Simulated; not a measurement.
# What other settings do to the phonons of KCl(001) slab, 2 layers

Aim: a phonon run on KCl(001) slab, 2 layers at the usual settings, then tests of other inputs against it.

Main program and level: unnamed code; DFT PBE, scalar-relativistic, plane waves, PAW; PAW set soft_1.

**1. The starting structure**

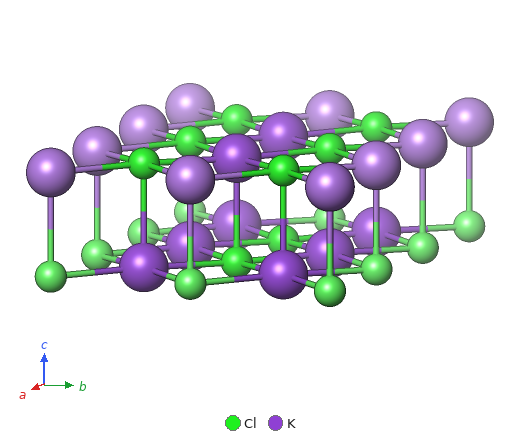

The cell as given, slightly off an axis (chlorine green, potassium purple). 2×1×1 cells are drawn. Some periodic images of atoms are drawn too.

The cell holds 4 atoms: 2 Cl and 2 K. Its edges and angles: a = 4.425 Å, b = 4.425 Å, c = 30.090 Å, α = 90.0°, β = 90.0°, γ = 90.0°. Vacuum lies along c.

Coordinates:

```cif
data_structure
_symmetry_space_group_name_H-M 'P 1'
_symmetry_Int_Tables_number 1
_cell_length_a 4.4249
_cell_length_b 4.4249
_cell_length_c 30.0900
_cell_angle_alpha 90.000
_cell_angle_beta 90.000
_cell_angle_gamma 90.000
_cell_volume 589.15
loop_
_atom_site_label
_atom_site_type_symbol
_atom_site_fract_x
_atom_site_fract_y
_atom_site_fract_z
_atom_site_occupancy
Cl1 Cl 0.50000 0.50000 0.21463 1
Cl2 Cl 0.00000 0.00000 0.32193 1
K3 K 0.00000 0.00000 0.21663 1
K4 K 0.50000 0.50000 0.31993 1
```

**2. Linear response at the zone centre**

The cell comes from relaxations at this level that are not shown. The zone centre comes first: it holds the modes that light can see, as far as symmetry allows. The response to a homogeneous field gives the Born charges and the dielectric tensor.

Input file input.yaml:

```yaml
crystal:
  lattice:
    - [3.1288768475, 3.1288768475, 0.0]
    - [-3.1288768475, 3.1288768475, 0.0]
    - [0.0, 0.0, 30.09002742]
  atoms:
    - { symbol: Cl, position: [0.5, 0.5, 0.2146279189] }
    - { symbol: Cl, position: [0.0, 0.0, 0.3219285878] }
    - { symbol: K, position: [0.0, 0.0, 0.2166299311] }
    - { symbol: K, position: [0.5, 0.5, 0.3199265757] }
  periodic: [true, true, false]
kpoints:
  mp_grid: { grid: [4, 4, 1] }
hamiltonian:
  xc: pbe
  pseudopotentials: { kind: paw, paw: { folder: soft_1 } }
scf:
  occupations: { method: fixed }
output:
  eigenvalues: true
phonons:
  method: dfpt
  dielectric: true
```

Launch:

```bash
$ dft run input.yaml --threads 4 --pin off --max-ram 16384MiB --backend cpu --events-out ev --progress --plain --runs-dir out
```

Numbers of over 12 decimals in the logs are rounded to 6 here.

The program printed:

```text
Warning: phonons.dielectric: true without phonons.rigid_motions: the static dielectric tensor ε⁰ will be withheld (ε∞, Z* and the rows of modes are given); for a crystal or a slab, whose only rigid motions are the translations, set phonons.rigid_motions: translations
Warning: crystal.symmetry: narrowed to the stabiliser of the run's FFT grids — unitary ops 16 → 8. A phonons.method: dfpt run fills in the rows of the dynamical matrix that it does not solve by its symmetry operations, which is exact only for operations that map its FFT grids onto themselves: filled in by any other, the frequencies could depend on the order in which like atoms are typed, or, by more than the grids' own error, on where the crystal sits among the grids' points. Excluded: 8 operations. The run can therefore solve more perturbations, solve them on more k-points, or both, and cost more. [rest of the remark cut]
Engine: dft, aarch64-unknown-linux-gnu
Pseudopotentials: kind: paw
Pseudopotential: Cl, paw, valence charge 7, recommended cutoff 420 eV (normal), soft_1/Cl.paw
Pseudopotential: K, paw, valence charge 9, recommended cutoff 420 eV (normal), soft_1/K.paw
Functional definition: PBE
  parameter kappa = 0.804
  parameter beta = 0.066725
  exchange = pbe_x(kappa = kappa, mu = beta*pi^2/3)
  correlation = pbe_c(beta = beta)
Crystal: 4 atoms, lattice volume = 589.155 Å³
Basis set: ecut = 420 eV, 11637 PW (Γ), exchange–correlation on 60×60×432 points (8 copies of the dense FFT grid, shifted against one another)
Bands: 20, of which v1, the nominal top of the filled ones, is band 16 counted from 1 (15 counted from 0)
Symmetry: 16 space group operations
k-points: 7 of 16 (irreducible under 2 space group operations, time reversal used)
Non-local potential: Cl, projectors of the file, l = 0: 2, l = 1: 2, l = 2: 1
Non-local potential: K, projectors of the file, l = 0: 3, l = 1: 2, l = 2: 2
PAW form: soft (Blöchl's): semilocal exchange-correlation on the pseudo side does not see the compensation charge
PAW one-centre angular grid: Cl, 110 points (default); XC on 64 Gauss nodes
PAW one-centre angular grid: K, 110 points (default); XC on 64 Gauss nodes
Initial density: superposition of atomic densities (neutral atoms: chi_scale 0, normalization atom)
Initial wavefunctions: pseudopotential atomic-orbital guess
Functional: x = pbe(κ = 0.804, μ = 0.219515), c = pbe(β = 0.066725)
SCF iter   1: F=—  HF=-5243.223164 eV  |F-HF|=—  |Δ(HF+E_count)|=         —  Δρ=1.31e-2  dr2=2.95e0  ethr=3.10e-3  ⟨swp⟩=7.9  Hψ=761  notcnv=0  defer=12
preconditioner: auto → Resta (q_TF=auto, 1.679 Å⁻¹)  ε∞=1.3  [insulator: Δε(μ)=6.403 eV  Ē_g=14.143 eV  n_scr=52 (ndim 8)  ℏωp=8.1 eV  f_vac=0.710  ε∞_Penn≈1.3  vacuum switching on, ρ_ref=1.5e-2 e/Å³]
SCF iter   2: F=—  HF=-5242.186946 eV  |F-HF|=—  |Δ(HF+E_count)|=    1.04e0  Δρ=5.27e-3  dr2=1.90e-1  ethr=3.10e-3  ⟨swp⟩=3.6  Hψ=363  notcnv=0  defer=12
SCF iter   3: F=—  HF=-5242.168697 eV  |F-HF|=—  |Δ(HF+E_count)|=   1.82e-2  Δρ=2.32e-3  dr2=4.11e-2  ethr=5.94e-4  ⟨swp⟩=2.6  Hψ=210  notcnv=0  defer=14
SCF iter   4: F=—  HF=-5242.170249 eV  |F-HF|=—  |Δ(HF+E_count)|=   1.55e-3  Δρ=2.38e-4  dr2=2.52e-4  ethr=1.29e-4  ⟨swp⟩=3.4  Hψ=220  notcnv=0  defer=14
SCF iter   5: F=—  HF=-5242.170253 eV  |F-HF|=—  |Δ(HF+E_count)|=   4.07e-6  Δρ=6.10e-5  dr2=3.09e-5  ethr=7.88e-7  ⟨swp⟩=3.1  Hψ=331  notcnv=0  defer=14
SCF iter   6: F=—  HF=-5242.170265 eV  |F-HF|=—  |Δ(HF+E_count)|=   1.18e-5  Δρ=2.90e-5  dr2=3.58e-6  ethr=9.66e-8  ⟨swp⟩=2.3  Hψ=244  notcnv=0  defer=14
SCF iter   7: F=—  HF=-5242.170263 eV  |F-HF|=—  |Δ(HF+E_count)|=   1.87e-6  Δρ=6.88e-6  dr2=3.28e-7  ethr=1.12e-8  ⟨swp⟩=2.1  Hψ=258  notcnv=0  defer=14
SCF iter   8: F=—  HF=-5242.170298 eV  |F-HF|=—  |Δ(HF+E_count)|=   3.50e-5  Δρ=1.98e-6  dr2=1.05e-8  ethr=1.02e-9  ⟨swp⟩=2.7  Hψ=261  notcnv=0  defer=14
SCF iter   9: F=—  HF=-5242.170298 eV  |F-HF|=—  |Δ(HF+E_count)|=   1.11e-8  Δρ=2.59e-7  dr2=7.22e-10  ethr=3.29e-11  ⟨swp⟩=2.6  Hψ=254  notcnv=0  defer=14
SCF iter  10: F=-5242.170298 eV  HF=-5242.170298 eV  |F-HF|=5.18e-11  |Δ(HF+E_count)|=  3.91e-11  Δρ=4.10e-8  dr2=5.64e-12  ethr=1.00e-12  ⟨swp⟩=20.4  Hψ=1378  notcnv=0
SCF 1 converged in 10 iterations: F = -5242.170298 eV  dr2 = 5.64e-12
  greatest PAW one-centre occupation: 0.987 electrons in one spin orbital (limit 2), on the K atom at site 3 (counted from 0), in its partial waves of l = 0
DFPT response loops at Γ: preconditioner auto → none (the input reference at scf.mixing.eps_inf says where Resta's filter doesn't serve); β = 0.50; Broyden in place of MSR1
── the response to a field inside a basis, on 4×4×1 k-points: an SCF that follows is theirs, and a resumed run solves both again ──
Bands: 17, of which v1, the nominal top of the filled ones, is band 16 counted from 1 (15 counted from 0)
k-points: 3 of 16 (irreducible under 8 space group operations)
Initial density: handed on by an earlier stage of this run
Initial wavefunctions: pseudopotential atomic-orbital guess (no wavefunctions were taken with the density)
Eigensolver: Dense (3 Hₖ)
SCF iter   1: F=—  HF=-5242.166037 eV  |F-HF|=—  |Δ(HF+E_count)|=         —  Δρ=7.20e-5  dr2=6.78e-6  ethr=1.00e-1
preconditioner: auto → Resta (q_TF=auto, 1.679 Å⁻¹)  ε∞=1.4  [insulator: Δε(μ)=5.378 eV  Ē_g=12.845 eV  n_scr=52 (ndim 8)  ℏωp=8.1 eV  f_vac=0.763  ε∞_Penn≈1.4  vacuum switching on, ρ_ref=1.2e-2 e/Å³]
SCF iter   2: F=—  HF=-5242.166041 eV  |F-HF|=—  |Δ(HF+E_count)|=   3.81e-6  Δρ=3.64e-5  dr2=1.74e-6  ethr=2.12e-8
SCF iter   3: F=-5242.166042 eV  HF=-5242.166042 eV  |F-HF|=3.62e-8  |Δ(HF+E_count)|=   1.43e-6  Δρ=1.76e-6  dr2=4.45e-8  ethr=5.43e-9
SCF 1 converged in 3 iterations: F = -5242.166042 eV  dr2 = 4.45e-8
DFPT response loops at Γ: mixed as the last ones told, above
SCF converged after 10 iterations
Free energy (F): -5242.170298 eV
Harris-Foulkes:  -5242.170298 eV  (|F-HF|=5.18e-11)
Internal energy: -5242.170298 eV  (E = F + TS)
E sigma→0 (E₀):  -5242.170298 eV
Fermi energy:    -6.237294 eV
--- Per-component energies (eV) ---
  E_band       = -492.932899
  E_kinetic    = 816.250679
  E_local      = -28282.828818  (includes V_loc(G=0)·N_el)
  E_nonlocal   = 87.692375
  E_hartree    = 13758.151401
  E_xc         = -487.407140
  E_vxc        = -565.774101  (∫ρ·V_xc dr)
  E_paw        = -2882.522281  (= ΣΔE_a)
  E_vpaw       = -64.576105  (= ΣTr[D̂ρ^β])
  E_aug_tail   = 0.000208  (compensation charges beyond the density's cutoff)
  E_ewald      = 11748.493277
  E_smearing   = -0.000000  (= −TS)
  E_closure    = -0.000000  (closes the sum)
  Σ components = -5242.170298   (vs F -5242.170298, Δ=0.00e0)
--- Band table (eV; the first three rows and the last of 7) ---
  k-point 0: bands = [... 12 lower, -6.3357, -6.3357, -6.2373, -6.2373, -1.2786 (-1.2787°), -0.7087 (-0.7095°), 0.1747, 0.4750]
  k-point 1: bands = [... 12 lower, -6.5220, -6.4273, -6.3739, -6.3611, -0.6115 (-0.6117°), -0.2521 (-0.2529°), 0.7233, 0.9588]
  k-point 2: bands = [... 12 lower, -6.4977, -6.4977, -6.4607, -6.4607, 0.7427, 0.7427, 1.0097, 1.0097]
  k-point 6: bands = [... 12 lower, -6.5427, -6.5427, -6.4045, -6.4045, 0.7314, 0.7314, 1.8179, 1.8179]
  ° read free of the cell's end (the report's vacuum.weakly_bound_levels)
--- Phonons (Γ-DFPT): 8 representative perturbations + reference, on 7 of 16 k-points (Σ response iterations 35) ---
  ASR residual: 1.691e-4 → 0.000e0 eV/Å²; symmetrization residual: 3.161e-6 eV/Å²
  The last average, over the group as it would stand without the narrowing to the FFT grids, took up to 2.069e-5 eV/Å² of the zone centre's force constants
  ASR residual per site (eV/Å²): 4.88e-5 1.13e-4 1.69e-4 5.93e-5
  Γ frequencies (cm⁻¹): 0.00 0.00 0.00 46.38 46.38 102.44 107.93 143.48 143.48 145.21 145.21 161.45
  ε∞ (high-frequency dielectric tensor):
        1.290709     0.000000     0.000000
        0.000000     1.290709     0.000000
        0.000000     0.000000     1.126260
  α∞ (the layer's polarisability for a field applied outside it; Å, Gaussian; ε∞ is over the cell's 30.090 Å):
        0.696100     0.000000     0.000000
        0.000000     0.696100     0.000000
        0.000000     0.000000     0.302329
  ε⁰ (static dielectric tensor): not given — the deck does not say what the cell's rigid motions are, and on a molecule in a box or a wire the rigid rotations would enter the sum over the modes at Γ. For a crystal or a slab, whose only rigid motions are the translations, set phonons.rigid_motions: translations.
  Born effective charges Z* (e; rows j = field, columns β = displacement):
    site 0:
        -1.17285    0.00000    0.00000
         0.00000   -1.17285   -0.00000
         0.00000    0.00000   -0.47366
    site 1:
        -1.17285    0.00000    0.00000
         0.00000   -1.17285   -0.00000
         0.00000    0.00000   -0.47366
    site 2:
         1.17285   -0.00000    0.00000
        -0.00000    1.17285   -0.00000
         0.00000   -0.00000    0.47366
    site 3:
         1.17285   -0.00000   -0.00000
        -0.00000    1.17285    0.00000
        -0.00000   -0.00000    0.47366
  Z* charge neutrality: 2.039e-3 e pre-enforcement
  solved inside a basis spanned on kpoints, on 4×4×1 k-points, its susceptibility summed on 8×8×1: ε∞ is read to err by 1.3e-3, Z* by 1.1e-2 e (field_mesh: kpoints solves on kpoints); Z* is corrected for what the basis lacks
  optical modes at Γ without the LO–TO term, one row a degenerate level:
      ω (cm⁻¹)  modes    IR ((D/Å)²/amu)
         46.38      2             0.0000
        102.44      1             0.0000
        107.93      1             0.0000
        143.48      2             6.8276
        145.21      2             0.0000
        161.45      1             0.5568
```

It took 42 s on 4 threads of Arm Neoverse V2, shared host; peak memory 1.1 GiB; 2.6 min of CPU time.

Reading the cycles: dr2 is the Hartree energy of the density residual (eV), the measure of convergence; HF is the Harris–Foulkes estimate of the energy, which meets the free energy F at convergence.

A gap read on the k-mesh alone can miss the band edges.

This step gave:

```
gap on the k-mesh                                       : 4.959 eV
sum-rule residual before enforcement                    : 1.69e-4 eV/Å²
miss of the charge sum rule                             : 0.002039 e
estimated error of the dielectric tensor                : 0.001314
estimated error of the Born charges                     : 0.01078 e
point group                                             : 4/mmm
area per atom                                           : 4.895 Å²
highest optical mode at the zone centre (no LO-TO term) : 161.4 cm⁻¹
lowest optical zone-centre mode                         : 46.38 cm⁻¹
largest Born charge (third of the trace)                : -0.9398 e
```

Without the LO-TO term. Patterns of degenerate modes are one choice out of their space. Modes at Γ, with each element's share of the kinetic energy:

```
mode  frequency (cm⁻¹)  symmetry  Cl %  K %
   1               0.0  acoustic    48   52
   2               0.0  acoustic    48   52
   3               0.0  acoustic    48   52
   4              46.4        Eg    47   53
   5              46.4        Eg    47   53
   6             102.4       A1g    14   86
   7             107.9       A1g    86   14
   8             143.5        Eu    52   48
   9             143.5        Eu    52   48
  10             145.2        Eg    53   47
  11             145.2        Eg    53   47
  12             161.4       A2u    52   48
```

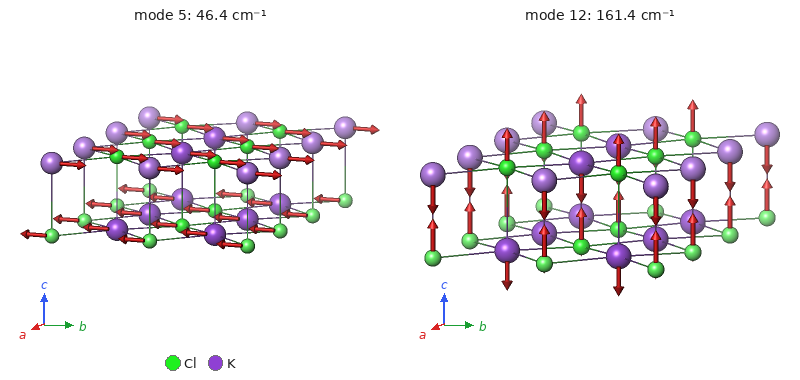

Displacement patterns of modes 5 and 12 at Γ; arrows are exaggerated. 2×1×1 cells are drawn. Some periodic images of atoms are drawn too.

Before it was imposed, the acoustic sum rule was missed by 1.7e-4 eV/Å² and the charge sum rule by 0.0020 e. Small misses are needed for a sound result but don't prove that mesh and cutoff are converged. The lowest optical mode is real, 46.4 cm⁻¹.

**3. Phonons on a q mesh**

Stability and thermal properties need the whole zone. Linear response on a 4×4×1 q mesh gives force constants as far as a supercell of that size would, and the tensors from the zone-centre run are typed in so that the long-range dipole term is interpolated apart.

input.yaml, the sections that differ from step 2:

```yaml
phonons:
  method: dfpt
  qmesh: [4, 4, 1]
  temperatures: { t_max: 1000, t_step: 50 }
  qpath:
    path: [[0.0, 0.0, 0.0], [0.0, 0.5, 0.0], [0.5, 0.5, 0.0], [0.0, 0.0, 0.0]]
    npoints: 10
  isolated: true
  non_analytic_term:
    high_frequency_dielectric_tensor: [[1.2907, 0.0, 0.0], [0.0, 1.2907, 0.0], [0.0, 0.0, 1.1263]]
    born_effective_charges:
      - { species: Cl, tensor: [[-1.1728, 0.0, 0.0], [0.0, -1.1728, 0.0], [0.0, 0.0, -0.4737]] }
      - { species: Cl, tensor: [[-1.1728, 0.0, 0.0], [0.0, -1.1728, 0.0], [0.0, 0.0, -0.4737]] }
      - { species: K, tensor: [[1.1728, 0.0, 0.0], [0.0, 1.1728, 0.0], [0.0, 0.0, 0.4737]] }
      - { species: K, tensor: [[1.1728, 0.0, 0.0], [0.0, 1.1728, 0.0], [0.0, 0.0, 0.4737]] }
    source: "zone-centre run at this cell"
# crystal, kpoints, hamiltonian, scf, output: as in step 2
```

The program printed:

```text
Warning: phonons: the dynamical matrix that this run interpolates holds no multipole term above the dipole-dipole one, and a site of this crystal is no centre of inversion, so its interpolated transverse optical and acoustic branches and sound speeds can stay off near Gamma, and the density of states and the thermodynamics with them. What a run solves at a wave vector of phonons.qpoints, Gamma apart, where the deck admits one, is free of this, and under fd what a larger phonons.supercell samples
[...]
Crystal: 4 atoms, lattice volume = 589.155 Å³
Basis set: ecut = 420 eV, 11637 PW (Γ), exchange–correlation on 60×60×432 points (8 copies of the dense FFT grid, shifted against one another)
Bands: 20, of which v1, the nominal top of the filled ones, is band 16 counted from 1 (15 counted from 0)
Symmetry: 16 space group operations
k-points: 6 of 16 (irreducible under 8 space group operations)
[...]
SCF iter   1: F=—  HF=-5243.223393 eV  |F-HF|=—  |Δ(HF+E_count)|=         —  Δρ=1.31e-2  dr2=2.95e0  ethr=3.10e-3  ⟨swp⟩=8.0  Hψ=658  notcnv=0  defer=10
[...]
SCF iter  10: F=-5242.170298 eV  HF=-5242.170298 eV  |F-HF|=1.09e-11  |Δ(HF+E_count)|=  2.06e-10  Δρ=3.77e-8  dr2=7.70e-12  ethr=1.00e-12  ⟨swp⟩=20.7  Hψ=1161  notcnv=0
SCF 1 converged in 10 iterations: F = -5242.170298 eV  dr2 = 7.70e-12
[...]
NSCF: frozen V_eff on 6 k-points
[...]
DFPT response loops at q = (0, 0, 0) (fractional): preconditioner auto → none (the input reference at scf.mixing.eps_inf says where Resta's filter doesn't serve); β = 0.50; Broyden in place of MSR1
[...]
SCF converged after 10 iterations
Free energy (F): -5242.170298 eV
[...]
Internal energy: -5242.170298 eV  (E = F + TS)
E sigma→0 (E₀):  -5242.170298 eV
Fermi energy:    -6.237291 eV
[...]
--- Band table (eV; the first three rows and the last of 6) ---
  k-point 0: bands = [... 12 lower, -6.3357, -6.3357, -6.2373, -6.2373, -1.2786 (-1.2787°), -0.7087 (-0.7095°), 0.1747, 0.4749]
  k-point 1: bands = [... 12 lower, -6.5220, -6.4273, -6.3739, -6.3611, -0.6115 (-0.6117°), -0.2521 (-0.2529°), 0.7232, 0.9587]
  k-point 2: bands = [... 12 lower, -6.4977, -6.4977, -6.4607, -6.4607, 0.7427, 0.7427, 1.0097, 1.0097]
  k-point 5: bands = [... 12 lower, -6.5427, -6.5427, -6.4045, -6.4045, 0.7314, 0.7314, 1.8179, 1.8179]
  ° read free of the cell's end (the report's vacuum.weakly_bound_levels)
--- Phonons (Γ-DFPT): 8 representative perturbations + reference (Σ response iterations 37) ---
  ASR residual: 1.923e-4 → 0.000e0 eV/Å²; symmetrization residual: 2.499e-6 eV/Å²
[...]
ASR residual per site (eV/Å²): 1.32e-4 1.92e-4 6.92e-5 3.90e-5
[...]
--- Phonons (arbitrary-q DFPT): 6 irreducible q on the 4×4×1 mesh ---
  q = [0.0000, 0.0000, 0.0000] (star 1, of the zone-centre solve; hermiticity 3.02e-6, symmetrization 5.32e-13, taken by the last average 1.13e-5): -0.00 0.00 0.00 46.38 46.38 102.44 107.93 143.48 143.48 145.21 145.21 161.45
  q = [0.0000, 0.2500, 0.0000] (star 4, 8 solved perturbations in 112 linear systems a pass and spin channel, the states on 16 of 16 k-point pairs; hermiticity 1.84e-6, symmetrization 1.99e-8, taken by the last average 1.03e-5): 23.99 56.30 70.11 75.31 87.84 95.68 105.01 114.14 134.22 134.68 164.16 186.68
[...]
q = [0.2500, 0.2500, 0.0000] (star 4, 12 solved perturbations on 10 of 16 k-point pairs; hermiticity 2.67e-6, symmetrization 1.40e-8, taken by the last average 8.53e-6): 31.13 51.59 75.65 78.26 99.25 100.25 115.12 118.95 141.87 146.74 148.96 159.57
[...]
sum rule: each row above includes the acoustic sum rule's correction from the zone centre's row sums; it moved no ω² by more than (1.21 cm⁻¹)²
  mesh force constants: q→R imaginary residual 1.29e-18; ASR residual 1.923e-4 → 0.000e0 eV/Å²; symmetrization residual 4.441e-16 eV/Å²
  interpolated dispersion: 31 rows × 12 modes
  density of states and harmonic sums: on the 16×16×1 q-mesh, interpolated from the force constants of a 4×4×1 supercell (with the dipole–dipole term of supplied tensors)
  largest difference from the sums on the solved wave vectors: F 6.18e-2 eV, S 7.70e-5 and C_V 1.51e-5 eV/K
  zero-point energy: 0.078310 eV/cell   skipped modes (ω ≤ 0): 3   left out of the sums: 9.77e-4 of the cell's modes: C_V's classical limit lies that fraction below 3 k_B per atom; for a crystal, a wire or a layer, F and S can be off by more, and a phonons.interpolated_qmesh denser along its periods is the remedy for the sampling
```

Wall time 3.6 min (4 threads); peak memory 1.4 GiB.

Numbers from this step:

| Property | Result |
| --- | --- |
| sum-rule residual before enforcement | 1.92e-4 eV/Å² |
| lowest frequency on the path | 0 cm⁻¹ |
| highest frequency on the path or at a solved wavevector | 187.8 cm⁻¹ |
| mean frequency | 105.3 cm⁻¹ |
| lowest mode on the q mesh (acoustic modes at Γ apart) | 23.99 cm⁻¹ |
| zero-point energy per atom | 19.58 meV |
| heat capacity at 300 K | 24.32 J/(mol atoms K) |
| vibrational entropy at 300 K | 44.79 J/(mol atoms K) |

Frequencies (cm⁻¹) solved at each irreducible wavevector; negative means imaginary. Frequencies by wavevector, by row:

```
q in reciprocal lattice units  star  mode 1  mode 2  mode 3  mode 4  mode 10  mode 11  mode 12
                        0 0 0     1       0       0       0    46.4    145.2    145.2    161.4
                     0 0.25 0     4      24    56.3    70.1    75.3    134.7    164.2    186.7
                     0 -0.5 0     2    56.9    56.9    99.3    99.3    140.3    155.4    155.4
                  0.25 0.25 0     4    31.1    51.6    75.7    78.3    146.7      149    159.6
                  0.25 -0.5 0     4    51.1    51.1    83.6    83.6    144.1    148.3    148.3
                  -0.5 -0.5 0     1      46      46    71.6    71.6    149.8    152.5    152.5
```

Symmetry leaves 6 wavevectors to solve. The lowest mode among them, the acoustic zeros apart, lies at q = (0, 0.25, 0) and is real, 24.0 cm⁻¹.

(Part 1 of 2 ends here.)

[Logs are printed without paths, hosts, clocks, repeated set-up lines and the standing remarks that a program may print on its own settings, such as how far it seeks lower states.]

[Hosts, paths, dates, database ids (printed as entryN), source tags and the programs' standing remarks are cut or masked in the printed files.]
